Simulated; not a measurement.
**Molecular dynamics, with input and output: C₂H₇Al (part 1 of 3)**

- system: C₂H₇Al
- method: RKS PBE0-D4/def2-SVP

It belongs to a series of runs on one base structure; here: dynamics from the highest image of the converged band. Figures and captions count atoms from 1; the log counts them from 0 in places.

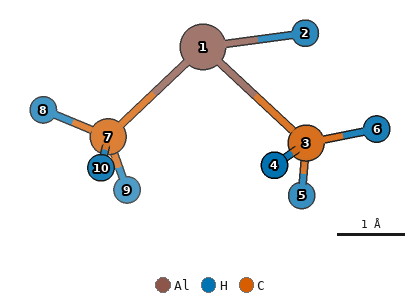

Fig. 1: The structure as given in the input (ball-and-stick view, seen at a tilt; atoms are numbered from 1 in the order of the input). Sticks mark near contacts.

Input file:
```yaml
crystal:
  periodic: [false, false, false]
  atoms:
    - { symbol: Al, position_ang: [-0.352898, -0.261447, 0.93849] }
    - { symbol: H, position_ang: [1.059328, -0.101045, 1.645248] }
    - { symbol: C, position_ang: [1.671217, 0.192801, 0.085964] }
    - { symbol: H, position_ang: [1.769949, -0.646551, -0.625948] }
    - { symbol: H, position_ang: [1.467941, 1.135787, -0.452221] }
    - { symbol: H, position_ang: [2.615715, 0.297085, 0.639062] }
    - { symbol: C, position_ang: [-1.255398, -0.173606, -0.804698] }
    - { symbol: H, position_ang: [-2.331044, -0.393984, -0.752749] }
    - { symbol: H, position_ang: [-1.125335, 0.836053, -1.230473] }
    - { symbol: H, position_ang: [-0.782775, -0.885191, -1.502774] }
basis:
  gaussian: { orbitals: def2-SVP }
hamiltonian:
  xc: pbe0
  dispersion: d4
md:
  timestep: 0.5
  n_steps: 200
  ensemble: nve
  temperature: 100.0
  initial_velocities: maxwell_boltzmann
  seed: 10810
```

Machine: 1 thread of Arm Neoverse V1, 24 GiB of memory available, shared host.

Launched with:
```bash
dft run input.yaml --threads 1 --pin off --max-ram 2048MiB --backend cpu --events-out ev --progress --plain --runs-dir out
```

What the program printed:
```
Engine: dft, aarch64-unknown-linux-gnu
Functional definition: PBE0
  parameter a = 0.25
  parameter kappa = 0.804
  parameter beta = 0.06672455060314922
  exchange = (1 - a)*pbe_x(kappa = kappa, mu = beta*pi^2/3) + a*exact_x
  correlation = pbe_c(beta = beta)
881 factors; integrals over basis functions are off by at most 3.5e-4 eV
mean field evaluation 1: about -8761.2767 eV, gradient 6.3e1 eV
mean field evaluation 2: about -8746.5689 eV, gradient 8.6e1 eV
mean field evaluation 4: about -8772.0919 eV, gradient 1.1e1 eV
mean field evaluation 8: about -8772.4714 eV, gradient 7.8e-2 eV
mean field -8772.47143283 eV, -322.3823789619 hartree, gradient 3.9e-5 eV, S^2 0.000000; 0 other end points of the search recorded, 0 dependent functions left out
the calculation of the forces begins
reference -8772.47145966 eV, -322.3823799477 hartree; 16, 16 occupied and 65, 65 virtual orbitals, 881 factors
md step     0: t =     0.00 fs  T =   100.0 K  F+E_penalty+E_count = -8772.59409150 eV  E_kin = 0.103408 eV  conserved = -8772.49068350 eV  (25 SCF iters)
these checks for a lower state are left out or cut short: starts, cluster_reference, orbital_swaps, neighbouring_geometries, increment
881 factors; integrals over basis functions are off by at most 3.4e-4 eV
mean field evaluation 16: about -8772.4678 eV, gradient 5.9e-1 eV
mean field -8772.46699351 eV, -322.3822158197 hartree, gradient 2.1e-5 eV, S^2 0.000000; 0 other end points of the search recorded, 0 dependent functions left out
the calculation of the forces begins
reference -8772.46702032 eV, -322.3822168051 hartree; 16, 16 occupied and 65, 65 virtual orbitals, 881 factors
md step     1: t =     0.50 fs  T =    95.8 K  F+E_penalty+E_count = -8772.58963742 eV  E_kin = 0.099034 eV  conserved = -8772.49060389 eV  (26 SCF iters)
[... from here on the SCF iterations and repeated set-up lines of each step are left out, up to the last step ...]
md step     2: t =     1.00 fs  T =    84.4 K  F+E_penalty+E_count = -8772.57763267 eV  E_kin = 0.087256 eV  conserved = -8772.49037667 eV  (25 SCF iters)
md step     3: t =     1.50 fs  T =    69.2 K  F+E_penalty+E_count = -8772.56165378 eV  E_kin = 0.071578 eV  conserved = -8772.49007544 eV  (26 SCF iters)
md step     4: t =     2.00 fs  T =    54.7 K  F+E_penalty+E_count = -8772.54641135 eV  E_kin = 0.056604 eV  conserved = -8772.48980716 eV  (24 SCF iters)
md step     5: t =     2.50 fs  T =    44.9 K  F+E_penalty+E_count = -8772.53608857 eV  E_kin = 0.046419 eV  conserved = -8772.48966982 eV  (24 SCF iters)
md step     6: t =     3.00 fs  T =    41.7 K  F+E_penalty+E_count = -8772.53283120 eV  E_kin = 0.043123 eV  conserved = -8772.48970829 eV  (24 SCF iters)
md step     7: t =     3.50 fs  T =    44.6 K  F+E_penalty+E_count = -8772.53605540 eV  E_kin = 0.046161 eV  conserved = -8772.48989421 eV  (23 SCF iters)
md step     8: t =     4.00 fs  T =    51.0 K  F+E_penalty+E_count = -8772.54287372 eV  E_kin = 0.052730 eV  conserved = -8772.49014332 eV  (24 SCF iters)
md step     9: t =     4.50 fs  T =    57.1 K  F+E_penalty+E_count = -8772.54938567 eV  E_kin = 0.059029 eV  conserved = -8772.49035709 eV  (26 SCF iters)
md step    10: t =     5.00 fs  T =    59.7 K  F+E_penalty+E_count = -8772.55220979 eV  E_kin = 0.061748 eV  conserved = -8772.49046212 eV  (25 SCF iters)
md step    11: t =     5.50 fs  T =    57.3 K  F+E_penalty+E_count = -8772.54964833 eV  E_kin = 0.059218 eV  conserved = -8772.49043012 eV  (25 SCF iters)
md step    12: t =     6.00 fs  T =    50.2 K  F+E_penalty+E_count = -8772.54215728 eV  E_kin = 0.051879 eV  conserved = -8772.49027807 eV  (24 SCF iters)
md step    13: t =     6.50 fs  T =    40.7 K  F+E_penalty+E_count = -8772.53209753 eV  E_kin = 0.042040 eV  conserved = -8772.49005728 eV  (26 SCF iters)
md step    14: t =     7.00 fs  T =    32.0 K  F+E_penalty+E_count = -8772.52292603 eV  E_kin = 0.033087 eV  conserved = -8772.48983880 eV  (23 SCF iters)
md step    15: t =     7.50 fs  T =    27.4 K  F+E_penalty+E_count = -8772.51806961 eV  E_kin = 0.028375 eV  conserved = -8772.48969463 eV  (24 SCF iters)
md step    16: t =     8.00 fs  T =    29.1 K  F+E_penalty+E_count = -8772.51978797 eV  E_kin = 0.030112 eV  conserved = -8772.48967607 eV  (24 SCF iters)
md step    17: t =     8.50 fs  T =    37.3 K  F+E_penalty+E_count = -8772.52837049 eV  E_kin = 0.038576 eV  conserved = -8772.48979488 eV  (23 SCF iters)
md step    18: t =     9.00 fs  T =    50.2 K  F+E_penalty+E_count = -8772.54195816 eV  E_kin = 0.051942 eV  conserved = -8772.49001639 eV  (24 SCF iters)
md step    19: t =     9.50 fs  T =    64.6 K  F+E_penalty+E_count = -8772.55709354 eV  E_kin = 0.066825 eV  conserved = -8772.49026889 eV  (25 SCF iters)
md step    20: t =    10.00 fs  T =    76.8 K  F+E_penalty+E_count = -8772.56984666 eV  E_kin = 0.079380 eV  conserved = -8772.49046684 eV  (26 SCF iters)
md step    21: t =    10.50 fs  T =    83.8 K  F+E_penalty+E_count = -8772.57715966 eV  E_kin = 0.086622 eV  conserved = -8772.49053734 eV  (25 SCF iters)
md step    22: t =    11.00 fs  T =    84.7 K  F+E_penalty+E_count = -8772.57798450 eV  E_kin = 0.087539 eV  conserved = -8772.49044516 eV  (25 SCF iters)
md step    23: t =    11.50 fs  T =    80.9 K  F+E_penalty+E_count = -8772.57382541 eV  E_kin = 0.083618 eV  conserved = -8772.49020760 eV  (25 SCF iters)
md step    24: t =    12.00 fs  T =    76.0 K  F+E_penalty+E_count = -8772.56844113 eV  E_kin = 0.078543 eV  conserved = -8772.48989767 eV  (25 SCF iters)
md step    25: t =    12.50 fs  T =    74.5 K  F+E_penalty+E_count = -8772.56669259 eV  E_kin = 0.077070 eV  conserved = -8772.48962271 eV  (26 SCF iters)
md step    26: t =    13.00 fs  T =    80.6 K  F+E_penalty+E_count = -8772.57287716 eV  E_kin = 0.083395 eV  conserved = -8772.48948206 eV  (25 SCF iters)
md step    27: t =    13.50 fs  T =    96.4 K  F+E_penalty+E_count = -8772.58920332 eV  E_kin = 0.099682 eV  conserved = -8772.48952110 eV  (25 SCF iters)
md step    28: t =    14.00 fs  T =   121.3 K  F+E_penalty+E_count = -8772.61509924 eV  E_kin = 0.125390 eV  conserved = -8772.48970918 eV  (25 SCF iters)
md step    29: t =    14.50 fs  T =   152.5 K  F+E_penalty+E_count = -8772.64768338 eV  E_kin = 0.157727 eV  conserved = -8772.48995649 eV  (25 SCF iters)
md step    30: t =    15.00 fs  T =   186.6 K  F+E_penalty+E_count = -8772.68314677 eV  E_kin = 0.192989 eV  conserved = -8772.49015746 eV  (25 SCF iters)
md step    31: t =    15.50 fs  T =   220.6 K  F+E_penalty+E_count = -8772.71839433 eV  E_kin = 0.228161 eV  conserved = -8772.49023363 eV  (24 SCF iters)
md step    32: t =    16.00 fs  T =   253.5 K  F+E_penalty+E_count = -8772.75229290 eV  E_kin = 0.262137 eV  conserved = -8772.49015544 eV  (24 SCF iters)
md step    33: t =    16.50 fs  T =   286.5 K  F+E_penalty+E_count = -8772.78617200 eV  E_kin = 0.296231 eV  conserved = -8772.48994143 eV  (25 SCF iters)
md step    34: t =    17.00 fs  T =   322.9 K  F+E_penalty+E_count = -8772.82355608 eV  E_kin = 0.333909 eV  conserved = -8772.48964700 eV  (25 SCF iters)
md step    35: t =    17.50 fs  T =   367.4 K  F+E_penalty+E_count = -8772.86929875 eV  E_kin = 0.379950 eV  conserved = -8772.48934911 eV  (25 SCF iters)
md step    36: t =    18.00 fs  T =   424.8 K  F+E_penalty+E_count = -8772.92836947 eV  E_kin = 0.439241 eV  conserved = -8772.48912827 eV  (25 SCF iters, 3 dispersion substeps)
md step    37: t =    18.50 fs  T =   498.5 K  F+E_penalty+E_count = -8773.00458754 eV  E_kin = 0.515539 eV  conserved = -8772.48904864 eV  (25 SCF iters, 3 dispersion substeps)
md step    38: t =    19.00 fs  T =   590.4 K  F+E_penalty+E_count = -8773.09962487 eV  E_kin = 0.610485 eV  conserved = -8772.48913967 eV  (25 SCF iters, 3 dispersion substeps)
md step    39: t =    19.50 fs  T =   699.3 K  F+E_penalty+E_count = -8773.21256261 eV  E_kin = 0.723175 eV  conserved = -8772.48938720 eV  (25 SCF iters, 3 dispersion substeps)
md step    40: t =    20.00 fs  T =   822.4 K  F+E_penalty+E_count = -8773.34013375 eV  E_kin = 0.850395 eV  conserved = -8772.48973860 eV  (25 SCF iters, 3 dispersion substeps)
md step    41: t =    20.50 fs  T =   954.9 K  F+E_penalty+E_count = -8773.47756570 eV  E_kin = 0.987445 eV  conserved = -8772.49012029 eV  (26 SCF iters, 3 dispersion substeps)
md step    42: t =    21.00 fs  T =  1092.1 K  F+E_penalty+E_count = -8773.61974773 eV  E_kin = 1.129289 eV  conserved = -8772.49045848 eV  (25 SCF iters, 3 dispersion substeps)
md step    43: t =    21.50 fs  T =  1229.8 K  F+E_penalty+E_count = -8773.76236909 eV  E_kin = 1.271667 eV  conserved = -8772.49070235 eV  (25 SCF iters, 3 dispersion substeps)
md step    44: t =    22.00 fs  T =  1365.3 K  F+E_penalty+E_count = -8773.90267208 eV  E_kin = 1.411832 eV  conserved = -8772.49084009 eV  (25 SCF iters, 3 dispersion substeps)
md step    45: t =    22.50 fs  T =  1497.6 K  F+E_penalty+E_count = -8774.03955646 eV  E_kin = 1.548647 eV  conserved = -8772.49090913 eV  (25 SCF iters, 3 dispersion substeps)
md step    46: t =    23.00 fs  T =  1626.5 K  F+E_penalty+E_count = -8774.17293159 eV  E_kin = 1.681949 eV  conserved = -8772.49098258 eV  (24 SCF iters, 3 dispersion substeps)
md step    47: t =    23.50 fs  T =  1751.7 K  F+E_penalty+E_count = -8774.30254193 eV  E_kin = 1.811407 eV  conserved = -8772.49113505 eV  (24 SCF iters, 3 dispersion substeps)
md step    48: t =    24.00 fs  T =  1871.6 K  F+E_penalty+E_count = -8774.42680031 eV  E_kin = 1.935398 eV  conserved = -8772.49140219 eV  (24 SCF iters, 3 dispersion substeps)
md step    49: t =    24.50 fs  T =  1982.9 K  F+E_penalty+E_count = -8774.54224506 eV  E_kin = 2.050489 eV  conserved = -8772.49175631 eV  (23 SCF iters, 3 dispersion substeps)
md step    50: t =    25.00 fs  T =  2080.9 K  F+E_penalty+E_count = -8774.64396624 eV  E_kin = 2.151847 eV  conserved = -8772.49211895 eV  (23 SCF iters, 3 dispersion substeps)
md step    51: t =    25.50 fs  T =  2160.8 K  F+E_penalty+E_count = -8774.72681787 eV  E_kin = 2.234420 eV  conserved = -8772.49239800 eV  (23 SCF iters, 3 dispersion substeps)
md step    52: t =    26.00 fs  T =  2218.7 K  F+E_penalty+E_count = -8774.78685156 eV  E_kin = 2.294325 eV  conserved = -8772.49252631 eV  (23 SCF iters, 3 dispersion substeps)
md step    53: t =    26.50 fs  T =  2253.1 K  F+E_penalty+E_count = -8774.82237917 eV  E_kin = 2.329898 eV  conserved = -8772.49248162 eV  (23 SCF iters, 3 dispersion substeps)
md step    54: t =    27.00 fs  T =  2264.9 K  F+E_penalty+E_count = -8774.83433875 eV  E_kin = 2.342053 eV  conserved = -8772.49228550 eV  (23 SCF iters, 3 dispersion substeps)
md step    55: t =    27.50 fs  T =  2257.0 K  F+E_penalty+E_count = -8774.82595281 eV  E_kin = 2.333962 eV  conserved = -8772.49199121 eV  (22 SCF iters, 3 dispersion substeps)
md step    56: t =    28.00 fs  T =  2234.1 K  F+E_penalty+E_count = -8774.80186967 eV  E_kin = 2.310202 eV  conserved = -8772.49166811 eV  (23 SCF iters, 3 dispersion substeps)
md step    57: t =    28.50 fs  T =  2200.7 K  F+E_penalty+E_count = -8774.76706455 eV  E_kin = 2.275678 eV  conserved = -8772.49138675 eV  (23 SCF iters, 3 dispersion substeps)
md step    58: t =    29.00 fs  T =  2160.9 K  F+E_penalty+E_count = -8774.72577761 eV  E_kin = 2.234575 eV  conserved = -8772.49120276 eV  (23 SCF iters, 3 dispersion substeps)
md step    59: t =    29.50 fs  T =  2117.4 K  F+E_penalty+E_count = -8774.68072733 eV  E_kin = 2.189587 eV  conserved = -8772.49114081 eV  (22 SCF iters, 3 dispersion substeps)
md step    60: t =    30.00 fs  T =  2071.0 K  F+E_penalty+E_count = -8774.63278241 eV  E_kin = 2.141596 eV  conserved = -8772.49118613 eV  (23 SCF iters, 3 dispersion substeps)
md step    61: t =    30.50 fs  T =  2021.0 K  F+E_penalty+E_count = -8774.58119964 eV  E_kin = 2.089913 eV  conserved = -8772.49128689 eV  (23 SCF iters, 3 dispersion substeps)
md step    62: t =    31.00 fs  T =  1966.0 K  F+E_penalty+E_count = -8774.52441092 eV  E_kin = 2.033041 eV  conserved = -8772.49137008 eV  (23 SCF iters, 3 dispersion substeps)
md step    63: t =    31.50 fs  T =  1904.9 K  F+E_penalty+E_count = -8774.46114143 eV  E_kin = 1.969775 eV  conserved = -8772.49136635 eV  (23 SCF iters, 3 dispersion substeps)
md step    64: t =    32.00 fs  T =  1837.6 K  F+E_penalty+E_count = -8774.39147844 eV  E_kin = 1.900243 eV  conserved = -8772.49123528 eV  (25 SCF iters, 3 dispersion substeps)
md step    65: t =    32.50 fs  T =  1766.3 K  F+E_penalty+E_count = -8774.31748734 eV  E_kin = 1.826503 eV  conserved = -8772.49098455 eV  (23 SCF iters, 3 dispersion substeps)
md step    66: t =    33.00 fs  T =  1694.7 K  F+E_penalty+E_count = -8774.24307805 eV  E_kin = 1.752405 eV  conserved = -8772.49067337 eV  (23 SCF iters, 3 dispersion substeps)
md step    67: t =    33.50 fs  T =  1627.2 K  F+E_penalty+E_count = -8774.17307230 eV  E_kin = 1.682677 eV  conserved = -8772.49039536 eV  (23 SCF iters, 3 dispersion substeps)
md step    68: t =    34.00 fs  T =  1568.1 K  F+E_penalty+E_count = -8774.11175197 eV  E_kin = 1.621511 eV  conserved = -8772.49024072 eV  (23 SCF iters, 3 dispersion substeps)
md step    69: t =    34.50 fs  T =  1519.4 K  F+E_penalty+E_count = -8774.06147075 eV  E_kin = 1.571216 eV  conserved = -8772.49025471 eV  (23 SCF iters, 3 dispersion substeps)
md step    70: t =    35.00 fs  T =  1481.1 K  F+E_penalty+E_count = -8774.02195169 eV  E_kin = 1.531534 eV  conserved = -8772.49041719 eV  (23 SCF iters, 3 dispersion substeps)
md step    71: t =    35.50 fs  T =  1450.5 K  F+E_penalty+E_count = -8773.99057785 eV  E_kin = 1.499922 eV  conserved = -8772.49065587 eV  (23 SCF iters, 3 dispersion substeps)
md step    72: t =    36.00 fs  T =  1424.1 K  F+E_penalty+E_count = -8773.96348841 eV  E_kin = 1.472607 eV  conserved = -8772.49088178 eV  (23 SCF iters, 3 dispersion substeps)
md step    73: t =    36.50 fs  T =  1398.3 K  F+E_penalty+E_count = -8773.93695085 eV  E_kin = 1.445925 eV  conserved = -8772.49102601 eV  (23 SCF iters, 3 dispersion substeps)
md step    74: t =    37.00 fs  T =  1370.7 K  F+E_penalty+E_count = -8773.90848788 eV  E_kin = 1.417431 eV  conserved = -8772.49105642 eV  (23 SCF iters, 3 dispersion substeps)
md step    75: t =    37.50 fs  T =  1340.8 K  F+E_penalty+E_count = -8773.87752230 eV  E_kin = 1.386544 eV  conserved = -8772.49097838 eV  (24 SCF iters, 3 dispersion substeps)
md step    76: t =    38.00 fs  T =  1310.0 K  F+E_penalty+E_count = -8773.84548846 eV  E_kin = 1.354659 eV  conserved = -8772.49082924 eV  (24 SCF iters, 3 dispersion substeps)
md step    77: t =    38.50 fs  T =  1280.9 K  F+E_penalty+E_count = -8773.81524160 eV  E_kin = 1.324568 eV  conserved = -8772.49067323 eV  (24 SCF iters, 3 dispersion substeps)
md step    78: t =    39.00 fs  T =  1256.3 K  F+E_penalty+E_count = -8773.78971587 eV  E_kin = 1.299133 eV  conserved = -8772.49058323 eV  (24 SCF iters, 3 dispersion substeps)
md step    79: t =    39.50 fs  T =  1237.7 K  F+E_penalty+E_count = -8773.77049595 eV  E_kin = 1.279880 eV  conserved = -8772.49061554 eV  (24 SCF iters, 3 dispersion substeps)
md step    80: t =    40.00 fs  T =  1224.5 K  F+E_penalty+E_count = -8773.75701500 eV  E_kin = 1.266221 eV  conserved = -8772.49079425 eV  (24 SCF iters, 3 dispersion substeps)
md step    81: t =    40.50 fs  T =  1213.9 K  F+E_penalty+E_count = -8773.74641378 eV  E_kin = 1.255307 eV  conserved = -8772.49110645 eV  (24 SCF iters, 3 dispersion substeps)
md step    82: t =    41.00 fs  T =  1201.5 K  F+E_penalty+E_count = -8773.73389882 eV  E_kin = 1.242397 eV  conserved = -8772.49150150 eV  (24 SCF iters, 3 dispersion substeps)
md step    83: t =    41.50 fs  T =  1181.4 K  F+E_penalty+E_count = -8773.71358820 eV  E_kin = 1.221691 eV  conserved = -8772.49189755 eV  (24 SCF iters, 3 dispersion substeps)
md step    84: t =    42.00 fs  T =  1148.5 K  F+E_penalty+E_count = -8773.67981674 eV  E_kin = 1.187626 eV  conserved = -8772.49219030 eV  (24 SCF iters, 3 dispersion substeps)
md step    85: t =    42.50 fs  T =  1099.0 K  F+E_penalty+E_count = -8773.62876663 eV  E_kin = 1.136497 eV  conserved = -8772.49226959 eV  (24 SCF iters, 3 dispersion substeps)
md step    86: t =    43.00 fs  T =  1032.9 K  F+E_penalty+E_count = -8773.56014410 eV  E_kin = 1.068097 eV  conserved = -8772.49204728 eV  (24 SCF iters, 3 dispersion substeps)
md step    87: t =    43.50 fs  T =   954.5 K  F+E_penalty+E_count = -8773.47847802 eV  E_kin = 0.986991 eV  conserved = -8772.49148692 eV  (24 SCF iters, 3 dispersion substeps)
md step    88: t =    44.00 fs  T =   873.2 K  F+E_penalty+E_count = -8773.39354879 eV  E_kin = 0.902908 eV  conserved = -8772.49064126 eV  (24 SCF iters, 3 dispersion substeps)
md step    89: t =    44.50 fs  T =   802.4 K  F+E_penalty+E_count = -8773.31943301 eV  E_kin = 0.829764 eV  conserved = -8772.48966929 eV  (24 SCF iters, 3 dispersion substeps)
md step    90: t =    45.00 fs  T =   757.3 K  F+E_penalty+E_count = -8773.27191759 eV  E_kin = 0.783097 eV  conserved = -8772.48882020 eV  (24 SCF iters, 3 dispersion substeps)
md step    91: t =    45.50 fs  T =   750.7 K  F+E_penalty+E_count = -8773.26461727 eV  E_kin = 0.776259 eV  conserved = -8772.48835872 eV  (24 SCF iters, 3 dispersion substeps)
md step    92: t =    46.00 fs  T =   789.6 K  F+E_penalty+E_count = -8773.30495345 eV  E_kin = 0.816499 eV  conserved = -8772.48845482 eV  (24 SCF iters, 3 dispersion substeps)
md step    93: t =    46.50 fs  T =   872.8 K  F+E_penalty+E_count = -8773.39163422 eV  E_kin = 0.902537 eV  conserved = -8772.48909713 eV  (24 SCF iters, 3 dispersion substeps)
md step    94: t =    47.00 fs  T =   991.0 K  F+E_penalty+E_count = -8773.51487954 eV  E_kin = 1.024787 eV  conserved = -8772.49009225 eV  (24 SCF iters, 3 dispersion substeps)
md step    95: t =    47.50 fs  T =  1129.7 K  F+E_penalty+E_count = -8773.65936862 eV  E_kin = 1.168212 eV  conserved = -8772.49115648 eV  (23 SCF iters, 3 dispersion substeps)
md step    96: t =    48.00 fs  T =  1273.1 K  F+E_penalty+E_count = -8773.80855139 eV  E_kin = 1.316514 eV  conserved = -8772.49203785 eV  (24 SCF iters, 3 dispersion substeps)
md step    97: t =    48.50 fs  T =  1407.9 K  F+E_penalty+E_count = -8773.94850699 eV  E_kin = 1.455909 eV  conserved = -8772.49259844 eV  (24 SCF iters, 3 dispersion substeps)
md step    98: t =    49.00 fs  T =  1525.3 K  F+E_penalty+E_count = -8774.07010896 eV  E_kin = 1.577285 eV  conserved = -8772.49282399 eV  (24 SCF iters, 3 dispersion substeps)
md step    99: t =    49.50 fs  T =  1621.2 K  F+E_penalty+E_count = -8774.16928549 eV  E_kin = 1.676493 eV  conserved = -8772.49279232 eV  (24 SCF iters, 3 dispersion substeps)
md step   100: t =    50.00 fs  T =  1695.5 K  F+E_penalty+E_count = -8774.24588461 eV  E_kin = 1.753267 eV  conserved = -8772.49261794 eV  (24 SCF iters, 3 dispersion substeps)
md step   101: t =    50.50 fs  T =  1749.9 K  F+E_penalty+E_count = -8774.30193018 eV  E_kin = 1.809516 eV  conserved = -8772.49241394 eV  (24 SCF iters, 3 dispersion substeps)
md step   102: t =    51.00 fs  T =  1786.8 K  F+E_penalty+E_count = -8774.33992979 eV  E_kin = 1.847674 eV  conserved = -8772.49225546 eV  (23 SCF iters, 3 dispersion substeps)
md step   103: t =    51.50 fs  T =  1808.0 K  F+E_penalty+E_count = -8774.36176364 eV  E_kin = 1.869598 eV  conserved = -8772.49216576 eV  (23 SCF iters, 3 dispersion substeps)
md step   104: t =    52.00 fs  T =  1814.4 K  F+E_penalty+E_count = -8774.36837631 eV  E_kin = 1.876251 eV  conserved = -8772.49212526 eV  (23 SCF iters, 3 dispersion substeps)
```

The PBE0-D4/def2-SVP dynamics run behind this (10 atoms in its input) took 8.3 min (wall time) on one thread of Arm Neoverse V1. The machine was shared, so the time is rough. The program was a development build.
